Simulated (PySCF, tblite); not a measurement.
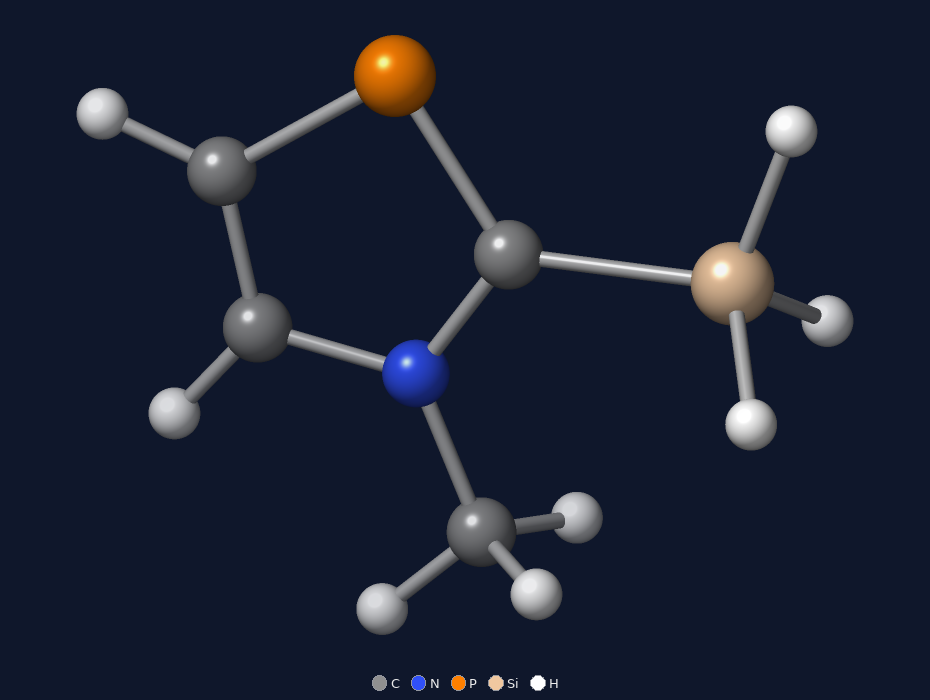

The computed structure is the end point of a GFN2-xTB optimisation. A GFN2-xTB frequency run at this geometry shows a minimum.

Description:

The molecule is C4H8NPSi. Its SMILES string is `Cn1ccpc1[SiH3]`. Independent rings (smallest set): 1 of 5 members, 1 of them aromatic. Among its groups: Si–H bond. Coordination: 1 C tetrahedral; 1 N trigonal planar; 3 C trigonal planar; 1 P bent; 1 Si tetrahedral.

More results for the same structure follow; atom numbers are the same in all pictures, views and colours differ.

**NMR shielding**

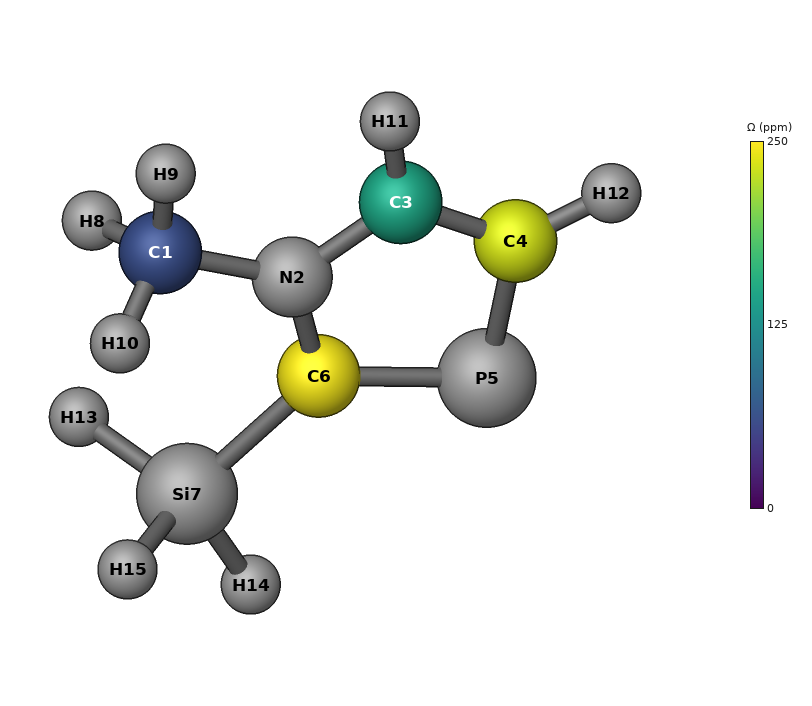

The C atoms are coloured by the span of their shielding tensor. A GFN2-xTB frequency run at this geometry shows a minimum. Method: GIAO PBE0/pcSseg-1 NMR shielding, non-relativistic, gas phase (PySCF 2.14.0). Principal shieldings σ11 ≤ σ22 ≤ σ33, span Ω = σ33 − σ11, skew κ = 3(σiso − σ22)/Ω.

Give the shielding tensors of the C atoms.

| atom | σ11 | σ22 | σ33 | σiso | Ω | κ |
| --- | --- | --- | --- | --- | --- | --- |
| C1 | 124.7 | 130.9 | 186.2 | 147.3 | 61.5 | 0.80 |
| C3 | −35.0 | 59.0 | 112.5 | 45.5 | 147.5 | −0.28 |
| C4 | −68.4 | 49.3 | 164.1 | 48.3 | 232.6 | −0.01 |
| C6 | −103.2 | 39.5 | 142.4 | 26.2 | 245.6 | −0.16 |

Shieldings and span in ppm.

**Electronic properties**

A GFN2-xTB frequency run at this geometry shows a minimum. Properties computed with PBE0/pcSseg-1, gas phase (PySCF 2.14.0).

**Estimate the HOMO–LUMO gap.**

5.86 eV.

**Give the dipole moment at this level.**

3.63 D.

**What is the HOMO energy (Kohn–Sham orbital)?**

−6.40 eV.

**Ring current**

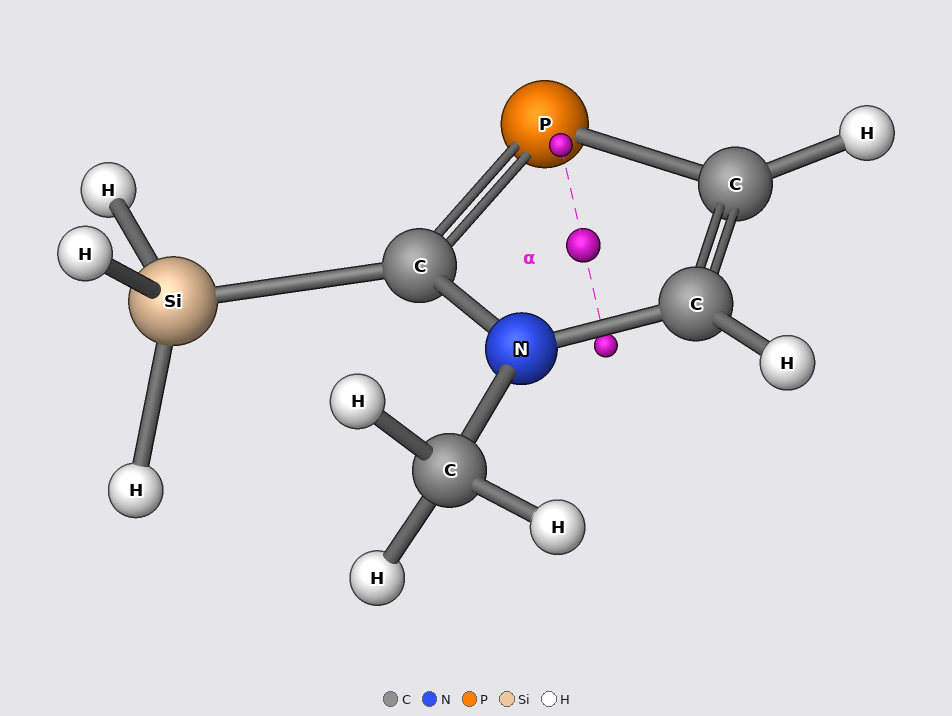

The small points mark where nucleus-independent chemical shifts (NICS) were computed: at the centre of each lettered ring and 1 Å above and below it. A GFN2-xTB frequency run at this geometry shows a minimum. Properties computed with GIAO PBE0/pcSseg-1 NMR shielding, non-relativistic, gas phase (PySCF 2.14.0).

Give NICS(0), NICS(1) and the out-of-plane component NICS(1)zz for each ring (means of the two sides).

| ring | members | NICS(0) | NICS(1) | NICS(1)zz |
| --- | --- | --- | --- | --- |
| α | C3NP | −12.6 | −11.6 | −28.9 |

Values in ppm.

**What do the values say about the ring currents?**

Ring α: diatropic, as in an aromatic ring. NICS is one index among several.

**Charges**

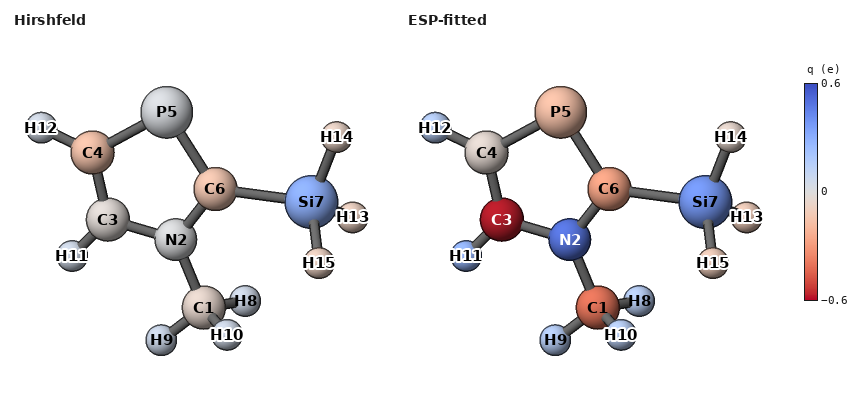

Atomic charges of one calculation by 2 schemes, on one colour scale. A GFN2-xTB frequency run at this geometry shows a minimum. Level of theory: PBE0/pcSseg-1 (PySCF 2.14.0).

**Which scheme gives the most polar picture (largest mean size of the charges)?**

The ESP-fitted charges are the largest in size here.

**On which atom do the schemes disagree most?**

On C3 (from −0.57 to −0.02 e).

List the charges (e), one line for each set of equivalent atoms.

```
atom  Hirshfeld  ESP-fitted
  C1      −0.05       −0.39
  N2       0.01        0.47
  C3      −0.02       −0.57
  C4      −0.15       −0.04
  P5       0.01       −0.16
  C6      −0.13       −0.26
 Si7       0.29        0.37
  H8       0.05        0.14
  H9       0.06        0.15
 H10       0.06        0.14
 H11       0.06        0.26
 H12       0.04        0.15
 H13      −0.08       −0.11
 H14      −0.07       −0.05
 H15      −0.08       −0.11
```

The geometry is semi-empirical. Around P, Si such bond lengths and angles can be off by a tenth of an ångström or more and by several degrees, and values that hang on the shape move with them.

One of the runs behind this, the PBE0/pcSseg-1 NMR shielding run (15 atoms in its input), took 21 s on one thread (processor not recorded).
